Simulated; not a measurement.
# 1T-TiSSe bilayer, like faces together: how its atoms lie

1T-TiSSe bilayer, like faces together; a = 3.477 Å in the plane. The picture shows the structure after relaxing cell and atoms with r²SCAN with D4 dispersion.

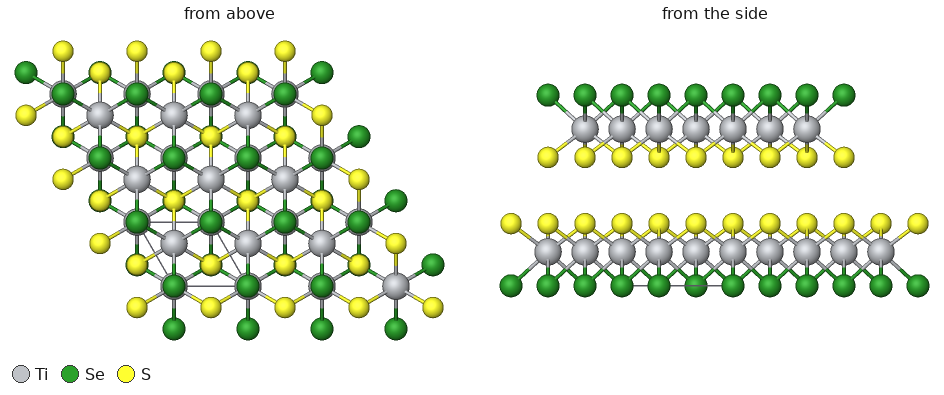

Two layers lie on one another. The gap between them, from the highest nuclei of one to the lowest of the next, measures 3.11 Å, and no bonds cross it. The closest atoms on its two sides are 3.70 Å apart. Each Ti has three S and three Se neighbours, 2.41–2.56 Å away, at the corners of a distorted octahedron. Seen from above, the upper and lower neighbours of Ti show at different places, turned by about 60°, which tells the octahedron from a prism.

Cost of the run (cell relaxation, r2SCAN-D4, TiSeS, 6 atoms, k-mesh 12×12×1, cutoff 500 eV): 3.7 min of wall time on 4 threads of Arm Neoverse V1, shared host.
